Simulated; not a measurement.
# GeN: which structure is lowest, part 2 of 3

2 trial structures of GeN are relaxed, then compared.

DFT PBE, scalar-relativistic, plane waves, PAW.

## Step 6: Probe: one point at the start (candidate B)

The input, input.yaml:

```yaml
crystal:
  lattice:
    - [3.3308148452, 0.0, 0.0]
    - [-1.6654074226, 2.8845702712, 0.0]
    - [0.0, 0.0, 4.7583073208]
  atoms:
    - { symbol: Ge, position: [0.0, 0.0, 0.0] }
    - { symbol: Ge, position: [0.0, 0.0, 0.5] }
    - { symbol: "N", position: [0.3333333333, 0.6666666667, 0.25] }
    - { symbol: "N", position: [0.6666666667, 0.3333333333, 0.75] }
basis:
  ecutwfc: 420
kpoints:
  mp_grid: { grid: [6, 6, 4] }
hamiltonian:
  xc: pbe
scf:
  occupations: { method: gaussian, width: 0.1 }
  lower_state_search: "off"
output:
  forces: true
  stress: true
  eigenvalues: true
```

Started as:

```
> dft run input.yaml --threads 1 --pin off --max-ram 2560MiB --backend cpu --events-out ev --progress --plain --runs-dir out
```

Log, shortened:

```text
Warning: RAYON_NUM_THREADS=1 ignored (pool sized by the plan → 1); use --threads N
[...]
Pseudopotentials: kind: paw
Pseudopotential: Ge, paw, valence charge 14, recommended cutoff 420 eV (normal), Ge.paw
Pseudopotential: N, paw, valence charge 5, recommended cutoff 420 eV (normal), N.paw
Functional definition: PBE
[...]
Crystal: 4 atoms, lattice volume = 45.718 Å³
[...]
  atom   1  Ge     0.00000000     0.00000000     0.00000000
  atom   2  Ge     0.00000000    -0.00000000     0.00000000
  atom   3  N      0.00000000    -0.00000000     0.00000000
  atom   4  N      0.00000000     0.00000000     0.00000000
[...]
--- Stress (GPa, compression-positive) ---
       -6.743022       0.000000       0.000000
       -0.000000      -6.743022       0.000000
        0.000000       0.000000      48.363661
  P = ⅓ Tr σ = 11.6259 GPa (116.259 kbar)
--- Band table (eV; the first three rows and the last of 21) ---
[... band rows left out ...]
[...]
```

Wall time 1.3 s (1 thread of Arm Neoverse V1, shared host); peak memory 0.29 GiB.

Read-out: pressure 11.6 GPa, largest force 0.00 eV/Å, gap on this mesh none (metal). Stress or forces are large, so a loose relaxation on a coarse mesh comes first.

## Step 7: Rough relaxation on the coarse mesh (candidate B)

input.yaml, as its differences from that of step 6:

```diff
@@ -23 +23,6 @@
   eigenvalues: true
+relax:
+  adjacent_minimum: "off"
+  f_tol: 0.04
+  max_steps: 70
+  cell: { stress_tol: 0.4 }
```

Started as:

```
> dft run input.yaml --threads 1 --pin off --max-ram 2560MiB --backend cpu --events-out ev --progress --plain --runs-dir out
```

Log:

```text
Warning: RAYON_NUM_THREADS=1 ignored (pool sized by the plan → 1); use --threads N
[... 9 set-up lines as earlier in the session ...]
Crystal: 4 atoms, lattice volume = 45.718 Å³
Basis set: ecut = 420 eV, 915 PW (Γ), exchange–correlation on 48×48×64 points (8 copies of the dense FFT grid, shifted against one another)
Bands: 23, of which v1, the nominal top of the filled ones, is band 19 counted from 1 (18 counted from 0)
Symmetry: 24 space group operations
Space group: P63/mmc (ITA 194), of the structure as read, at distance tolerance 3.6e-5 Å
k-points: 21 of 144
[... 8 set-up lines as earlier in the session ...]
SCF iter   1: F=—  HF=-9353.406174 eV  |F-HF|=—  |Δ(HF+E_count)|=         —  Δρ=9.12e-3  dr2=3.18e-2  ethr=1.77e-3  ⟨swp⟩=5.0  Hψ=2004  notcnv=0
preconditioner: auto → Kerker (q_TF=auto, 2.646 Å⁻¹)  [metal: Δε(μ)=0.048 eV  Ē_g=20.210 eV  σ=0.100 eV  W_gap=0.25  n_scr=22 (ndim 8)  ℏωp=33.9 eV  f_vac=0.002  D(μ)=3.15/eV (n_scr^D=34)]
SCF iter   2: F=—  HF=-9353.399307 eV  |F-HF|=—  |Δ(HF+E_count)|=   6.87e-3  Δρ=4.70e-3  dr2=7.60e-3  ethr=8.37e-5  ⟨swp⟩=1.0  Hψ=651  notcnv=0
SCF iter   3: F=—  HF=-9353.397868 eV  |F-HF|=—  |Δ(HF+E_count)|=   1.44e-3  Δρ=1.05e-3  dr2=5.58e-4  ethr=2.00e-5  ⟨swp⟩=2.0  Hψ=848  notcnv=0
SCF iter   4: F=—  HF=-9353.397539 eV  |F-HF|=—  |Δ(HF+E_count)|=   3.29e-4  Δρ=5.84e-4  dr2=1.46e-4  ethr=1.47e-6  ⟨swp⟩=2.0  Hψ=849  notcnv=0
SCF iter   5: F=—  HF=-9353.397542 eV  |F-HF|=—  |Δ(HF+E_count)|=   2.76e-6  Δρ=1.45e-4  dr2=8.15e-6  ethr=3.83e-7  ⟨swp⟩=2.9  Hψ=898  notcnv=0
SCF iter   6: F=—  HF=-9353.397525 eV  |F-HF|=—  |Δ(HF+E_count)|=   1.70e-5  Δρ=5.36e-5  dr2=1.12e-6  ethr=2.14e-8  ⟨swp⟩=2.0  Hψ=868  notcnv=0
SCF iter   7: F=-9353.397525 eV  HF=-9353.397525 eV  |F-HF|=4.92e-8  |Δ(HF+E_count)|=   1.70e-7  Δρ=1.06e-5  dr2=5.46e-8  ethr=2.63e-10  ⟨swp⟩=2.8  Hψ=1910  notcnv=0
SCF 1 converged in 7 iterations: F = -9353.397525 eV  dr2 = 5.46e-8
relax step   1: F+E_penalty+E_count = -9353.39752546 eV  Δ(F+E_penalty+E_count) = +0.000e0 eV  max|allowed force component| = 7.864e-17 eV/Å  Δτ_max = 0.0000 Å  P = +11.626 GPa  Ω = 45.718 Å³  (7 SCF iters, dr2 threshold 1.00e-7 eV, accepted)
Crystal: 4 atoms, lattice volume = 46.609 Å³
Basis set: ecut = 420 eV, 929 PW (Γ), exchange–correlation on 48×48×64 points (8 copies of the dense FFT grid, shifted against one another)
[... 2 set-up lines as earlier in the session ...]
iter 1 solved again at ethr=4.50e-5 eV; its pass at ethr=3.10e-3 eV (dr2=1.71e-2 eV) is discarded
SCF iter   1: F=—  HF=-9354.048017 eV  |F-HF|=—  |Δ(HF+E_count)|=         —  Δρ=7.15e-3  dr2=1.80e-2  ethr=4.50e-5  ⟨swp⟩=1.5  Hψ=2526  notcnv=0
preconditioner: auto → Resta (q_TF=auto, 2.637 Å⁻¹)  ε∞=3.8  [insulator: Δε(μ)=0.187 eV  Ē_g=20.085 eV  σ=0.100 eV  W_gap=0.55  n_scr=22 (ndim 8)  ℏωp=33.5 eV  f_vac=0.002  D(μ)=2.15/eV (n_scr^D=22)  ε∞_Penn≈3.8]
SCF iter   2: F=—  HF=-9354.045544 eV  |F-HF|=—  |Δ(HF+E_count)|=   2.47e-3  Δρ=4.06e-3  dr2=5.91e-3  ethr=4.50e-5  ⟨swp⟩=1.0  Hψ=483  notcnv=0
SCF iter   3: F=—  HF=-9354.044486 eV  |F-HF|=—  |Δ(HF+E_count)|=   1.06e-3  Δρ=3.52e-4  dr2=3.34e-5  ethr=1.56e-5  ⟨swp⟩=2.2  Hψ=625  notcnv=0
SCF iter   4: F=—  HF=-9354.044330 eV  |F-HF|=—  |Δ(HF+E_count)|=   1.56e-4  Δρ=8.10e-5  dr2=2.86e-6  ethr=8.78e-8  ⟨swp⟩=2.2  Hψ=709  notcnv=0
iter 5 did not close the SCF: its close was put off for the readings that it lacked (scf_convergence_deferred on its scf_iter line)
SCF iter   5: F=-9354.044332 eV  HF=-9354.044332 eV  |F-HF|=1.03e-7  |Δ(HF+E_count)|=   2.21e-6  Δρ=1.59e-5  dr2=1.22e-7  ethr=7.52e-9  ⟨swp⟩=2.0  Hψ=655  notcnv=0
SCF iter   6: F=-9354.044332 eV  HF=-9354.044332 eV  |F-HF|=6.98e-8  |Δ(HF+E_count)|=   1.72e-7  Δρ=7.74e-6  dr2=1.36e-8  ethr=3.22e-10  ⟨swp⟩=2.0  Hψ=1837  notcnv=0
SCF 2 converged in 6 iterations: F = -9354.044332 eV  dr2 = 1.36e-8
relax step   2: F+E_penalty+E_count = -9354.04433240 eV  Δ(F+E_penalty+E_count) = -6.468e-1 eV  max|allowed force component| = 2.313e-18 eV/Å  Δτ_max = 0.0000 Å  P = +5.262 GPa  Ω = 46.609 Å³  energy of the carried Pulay correction = -3.153e-3 eV  (6 SCF iters, dr2 threshold 4.00e-7 eV, accepted)
Crystal: 4 atoms, lattice volume = 46.744 Å³
Basis set: ecut = 420 eV, 941 PW (Γ), exchange–correlation on 48×48×64 points (8 copies of the dense FFT grid, shifted against one another)
iter 1 solved again at ethr=4.17e-5 eV; its pass at ethr=3.10e-3 eV (dr2=1.58e-2 eV) is discarded
SCF iter   1: F=—  HF=-9354.538460 eV  |F-HF|=—  |Δ(HF+E_count)|=         —  Δρ=8.77e-3  dr2=1.66e-2  ethr=4.17e-5  ⟨swp⟩=1.9  Hψ=2703  notcnv=0
preconditioner: auto → Resta (q_TF=auto, 2.636 Å⁻¹)  ε∞=3.8  [insulator: Δε(μ)=0.166 eV  Ē_g=20.113 eV  σ=0.100 eV  W_gap=0.76  n_scr=22 (ndim 8)  ℏωp=33.5 eV  f_vac=0.000  D(μ)=0.46/eV (n_scr^D=2)  ε∞_Penn≈3.8]
SCF iter   2: F=—  HF=-9354.535822 eV  |F-HF|=—  |Δ(HF+E_count)|=   2.64e-3  Δρ=4.66e-3  dr2=5.18e-3  ethr=4.17e-5  ⟨swp⟩=1.0  Hψ=483  notcnv=0
SCF iter   3: F=—  HF=-9354.534776 eV  |F-HF|=—  |Δ(HF+E_count)|=   1.05e-3  Δρ=4.66e-4  dr2=5.90e-5  ethr=1.36e-5  ⟨swp⟩=1.7  Hψ=575  notcnv=0
SCF iter   4: F=—  HF=-9354.534570 eV  |F-HF|=—  |Δ(HF+E_count)|=   2.05e-4  Δρ=1.38e-4  dr2=5.93e-6  ethr=1.55e-7  ⟨swp⟩=2.0  Hψ=856  notcnv=0
SCF iter   5: F=—  HF=-9354.534569 eV  |F-HF|=—  |Δ(HF+E_count)|=   9.50e-7  Δρ=4.33e-5  dr2=7.10e-7  ethr=1.56e-8  ⟨swp⟩=2.0  Hψ=884  notcnv=0
SCF iter   6: F=-9354.534569 eV  HF=-9354.534569 eV  |F-HF|=9.82e-8  |Δ(HF+E_count)|=   1.51e-7  Δρ=1.54e-5  dr2=9.56e-8  ethr=1.05e-9  ⟨swp⟩=4.9  Hψ=2088  notcnv=0
SCF 3 converged in 6 iterations: F = -9354.534569 eV  dr2 = 9.56e-8
relax step   3: F+E_penalty+E_count = -9354.53456917 eV  Δ(F+E_penalty+E_count) = -4.902e-1 eV  max|allowed force component| = 3.296e-17 eV/Å  Δτ_max = 0.0000 Å  P = +1.369 GPa  Ω = 46.744 Å³  energy of the carried Pulay correction = -4.591e-3 eV  (6 SCF iters, dr2 threshold 4.00e-7 eV, accepted)
[... 11 lines left out ...]
relax step   4: F+E_penalty+E_count = -9354.78791795 eV  Δ(F+E_penalty+E_count) = -2.533e-1 eV  max|allowed force component| = 1.850e-17 eV/Å  Δτ_max = 0.0000 Å  P = -0.081 GPa  Ω = 46.104 Å³  energy of the carried Pulay correction = -4.263e-3 eV  (6 SCF iters, dr2 threshold 4.00e-7 eV, accepted)
[... 11 lines left out ...]
relax step   5: F+E_penalty+E_count = -9354.79778757 eV  Δ(F+E_penalty+E_count) = -9.870e-3 eV  max|allowed force component| = 1.850e-17 eV/Å  Δτ_max = 0.0000 Å  P = -0.133 GPa  Ω = 45.864 Å³  energy of the carried Pulay correction = -3.962e-3 eV  (6 SCF iters, dr2 threshold 4.00e-7 eV, accepted)
[... 11 lines left out ...]
relax step   6: F+E_penalty+E_count = -9354.84617070 eV  Δ(F+E_penalty+E_count) = -4.838e-2 eV  max|allowed force component| = 1.850e-17 eV/Å  Δτ_max = 0.0000 Å  P = +1.086 GPa  Ω = 45.864 Å³  stress off target by 2.95e0 GPa  SCF on the basis re-selected at this cell (its energy is not comparable with the rows above)  (6 SCF iters)
[... 13 lines left out ...]
relax step   7: F+E_penalty+E_count = -9354.84751261 eV  Δ(F+E_penalty+E_count) = -1.342e-3 eV  max|allowed force component| = 6.014e-17 eV/Å  Δτ_max = 0.0000 Å  P = -0.148 GPa  Ω = 46.193 Å³  energy of the carried Pulay correction = -8.322e-4 eV  (6 SCF iters, dr2 threshold 4.00e-7 eV, accepted)
[... 13 lines left out ...]
relax step   8: F+E_penalty+E_count = -9354.84800490 eV  Δ(F+E_penalty+E_count) = -4.923e-4 eV  max|allowed force component| = 1.850e-17 eV/Å  Δτ_max = 0.0000 Å  P = -0.087 GPa  Ω = 46.142 Å³  energy of the carried Pulay correction = -6.765e-4 eV  (6 SCF iters, dr2 threshold 4.00e-7 eV, accepted)
iter 1 solved again at ethr=8.36e-8 eV; its pass at ethr=3.10e-3 eV (dr2=3.18e-5 eV) is discarded
SCF iter   1: F=—  HF=-9354.847871 eV  |F-HF|=—  |Δ(HF+E_count)|=         —  Δρ=5.71e-4  dr2=3.29e-6  ethr=8.36e-8  ⟨swp⟩=3.0  Hψ=3067  notcnv=0
SCF iter   2: F=—  HF=-9354.848622 eV  |F-HF|=—  |Δ(HF+E_count)|=   7.51e-4  Δρ=2.89e-4  dr2=8.14e-7  ethr=8.66e-9  ⟨swp⟩=1.8  Hψ=534  notcnv=0
SCF iter   3: F=—  HF=-9354.848862 eV  |F-HF|=—  |Δ(HF+E_count)|=   2.40e-4  Δρ=1.34e-5  dr2=7.15e-9  ethr=2.14e-9  ⟨swp⟩=1.8  Hψ=520  notcnv=0
iter 4 did not close the SCF: its close was put off for the readings that it lacked (scf_convergence_deferred on its scf_iter line)
SCF iter   4: F=-9354.848863 eV  HF=-9354.848863 eV  |F-HF|=2.22e-10  |Δ(HF+E_count)|=   4.56e-7  Δρ=1.07e-6  dr2=1.89e-10  ethr=1.88e-11  ⟨swp⟩=2.0  Hψ=884  notcnv=0
iter 5 did not close the SCF: its close was put off for the readings that it lacked (scf_convergence_deferred on its scf_iter line)
SCF iter   5: F=-9354.848863 eV  HF=-9354.848863 eV  |F-HF|=8.19e-11  |Δ(HF+E_count)|=  5.28e-11  Δρ=4.28e-7  dr2=3.50e-11  ethr=1.00e-12  ⟨swp⟩=2.1  Hψ=801  notcnv=0
SCF iter   6: F=-9354.848863 eV  HF=-9354.848863 eV  |F-HF|=3.64e-12  |Δ(HF+E_count)|=  8.73e-11  Δρ=8.71e-8  dr2=4.03e-12  ethr=1.00e-12  ⟨swp⟩=2.0  Hψ=1227  notcnv=0
SCF 9 converged in 6 iterations: F = -9354.848863 eV  dr2 = 4.03e-12
relax step   9: F+E_penalty+E_count = -9354.84886286 eV  Δ(F+E_penalty+E_count) = -8.580e-4 eV  max|allowed force component| = 1.850e-17 eV/Å  Δτ_max = 0.0000 Å  P = -0.093 GPa  Ω = 46.142 Å³  stress off target by 1.34e-1 GPa  SCF on the basis re-selected at this cell (its energy is not comparable with the rows above)  (6 SCF iters)
basis re-selected at this cell: Δ(F+E_penalty+E_count) = -8.580e-4 eV, ΔP = -0.006 GPa vs the last step (what re-selecting the basis moved, of the pressure what is left beyond the Pulay correction that the steps carried, after the strain that the cell walked since its last selection, with what the two solves' SCF thresholds leave and, on support functions, any second-order correction that the steps lacked; it is no measure of the basis error at this ecutwfc). This SCF's stress stands 1.34e-1 GPa from its target on what of the cell is left free (relax.cell.stress_tol is 4.00e-1 GPa) and its largest allowed force component is 1.85e-17 eV/Å (relax.f_tol is 4.00e-2 eV/Å): within both
SCF converged after 6 iterations
Free energy (F): -9354.848863 eV
Harris-Foulkes:  -9354.848863 eV  (|F-HF|=3.64e-12)
Internal energy: -9354.847274 eV  (E = F + TS)
E sigma→0 (E₀):  -9354.848068 eV
Entropy (-TS):   -0.001589 eV (-0.397 meV/atom)
Fermi energy:    12.651857 eV
--- Per-component energies (eV) ---
  E_band       = -159.960269
  E_kinetic    = 475.463170
  E_local      = -4385.815519  (includes V_loc(G=0)·N_el)
  E_nonlocal   = 925.143630
  E_hartree    = 1879.016408
  E_xc         = -270.640135
  E_vxc        = -281.006104  (∫ρ·V_xc dr)
  E_paw        = -4287.303887  (= ΣΔE_a)
  E_vpaw       = -651.779150  (= ΣTr[D̂ρ^β])
  E_aug_tail   = 0.000838  (compensation charges beyond the density's cutoff)
  E_ewald      = -3690.711780
  E_smearing   = -0.001589  (= −TS)
  E_closure    = 0.000000  (closes the sum)
  Σ components = -9354.848863   (vs F -9354.848863, Δ=0.00e0)
--- Forces (eV/Å), atoms counted from 1 ---
  atom   1  Ge    -0.00000000     0.00000000    -0.00000000
  atom   2  Ge     0.00000000    -0.00000000     0.00000000
  atom   3  N     -0.00000000     0.00000000    -0.00000000
  atom   4  N     -0.00000000    -0.00000000     0.00000000
  max |Σ_I F_I| component: 6.94e-18 eV/Å
--- Stress (GPa, compression-positive) ---
       -0.133689       0.000000       0.000000
        0.000000      -0.133689       0.000000
        0.000000       0.000000      -0.011312
  P = ⅓ Tr σ = -0.0929 GPa (-0.929 kbar)
--- Band table (eV; the first three rows and the last of 21) ---
  k-point 0: bands = ["-12.8110", "-12.7085", "-12.7085", "-12.6937", "-12.6937", "-12.6912", "-12.6912", "-12.6454", "-12.6326", "-12.6326", "-5.4200", "-2.9678", "1.2831", "8.7691", "9.4235", "10.3895", "10.3895", "10.6200", "10.6200", "13.8613", "16.4303", "18.7851", "18.7851"]
  k-point 1: bands = ["-12.7865", "-12.7045", "-12.7045", "-12.6932", "-12.6932", "-12.6862", "-12.6862", "-12.6693", "-12.6422", "-12.6422", "-5.1863", "-3.5621", "2.2733", "6.7497", "10.4318", "10.4318", "10.5956", "10.5956", "11.1057", "13.5430", "16.7042", "18.7916", "18.7916"]
  k-point 2: bands = ["-12.7276", "-12.7276", "-12.6982", "-12.6982", "-12.6982", "-12.6982", "-12.6649", "-12.6649", "-12.6649", "-12.6649", "-4.5150", "-4.5150", "4.3619", "4.3619", "10.5224", "10.5224", "10.5224", "10.5224", "12.5993", "12.5993", "17.5974", "17.5974", "18.9824"]
  k-point 20: bands = ["-12.7187", "-12.7187", "-12.6977", "-12.6977", "-12.6854", "-12.6854", "-12.6680", "-12.6680", "-12.6659", "-12.6659", "-1.8142", "-1.8142", "3.3404", "3.3404", "5.5918", "5.5918", "9.7004", "9.7004", "12.2977", "12.2977", "13.8824", "13.8824", "18.8530"]
--- Relaxed structure (7 steps of the walk, 7 accepted, 2 SCFs on fresh bases) ---
  F+E_penalty+E_count = -9354.84886286 eV   max|allowed force component| = 1.850e-17 eV/Å   (the final SCF, on the basis selected at the relaxed cell)
  cell:  # Å, volume = 46.1425 Å³
    - [3.099354542599749, 0.0, 0.0]
    - [-1.5496772712998745, 2.684119769226082, 0.0]
    - [0.0, 0.0, 5.546613185566254]
  atoms:
    - { symbol: Ge, position: [-1.0507936288285994e-34, 6.32891876939156e-35, 1.6864627609349773e-36] }
    - { symbol: Ge, position: [-1.4057230168736256e-34, 5.494336074526739e-35, 0.5] }
    - { symbol: N, position: [0.3333333333333333, 0.6666666666666666, 0.25] }
    - { symbol: N, position: [0.6666666666666666, 0.3333333333333333, 0.7500000000000002] }
```

Run time: 13 s. Hardware: 1 thread of Arm Neoverse V1, shared host; peak memory 0.31 GiB.

Step by step:

| step | E - E(step 1) (eV/cell) | largest force component (eV/Å) | pressure (GPa) | volume (Å³) |
| --- | --- | --- | --- | --- |
| 1 | 0.0000 | 0.0000 | 11.63 | 45.72 |
| 2 | -0.6468 | 0.0000 | 5.26 | 46.61 |
| 3 | -1.1370 | 0.0000 | 1.37 | 46.74 |
| 4 | -1.3904 | 0.0000 | -0.08 | 46.10 |
| 5 | -1.4003 | 0.0000 | -0.13 | 45.86 |
| 6 | -1.4486 | 0.0000 | 1.09 | 45.86 |
| 7 | -1.4500 | 0.0000 | -0.15 | 46.19 |
| 8 | -1.4505 | 0.0000 | -0.09 | 46.14 |
| 9 | -1.4513 | 0.0000 | -0.09 | 46.14 |

Step 1 is the start. Steps 6, 9 each repeat the geometry before them on a plane-wave basis chosen anew, so the energy can jump there without any move.

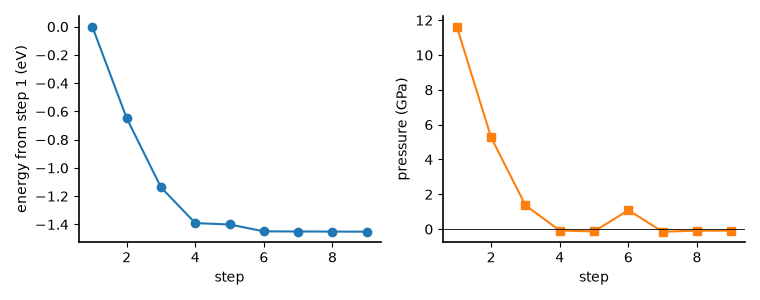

Energy and pressure along the relaxation.

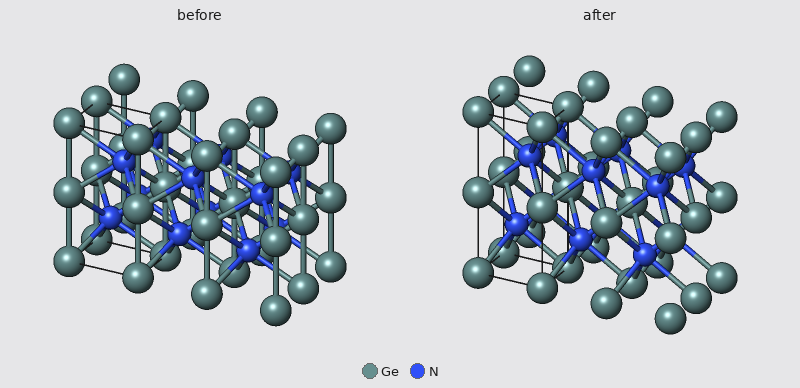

The structure before (left) and after (right) the relaxation, drawn at the same scale.

|  | before | after | change |
| --- | --- | --- | --- |
| a (Å) | 3.331 | 3.099 | -6.9 % |
| b (Å) | 3.331 | 3.099 | -6.9 % |
| c (Å) | 4.758 | 5.547 | +16.6 % |
| volume (Å³/atom) | 11.43 | 11.54 | +0.9 % |
| shortest distance (Å) | 2.261 | 2.264 | +0.1 % |
| space group (0.01 Å) | P6_3/mmc | P6_3/mmc | same |

The run keeps the 24 symmetry operations of the start, so it could not have lowered the symmetry.

(Continued in part 3 of 3.)
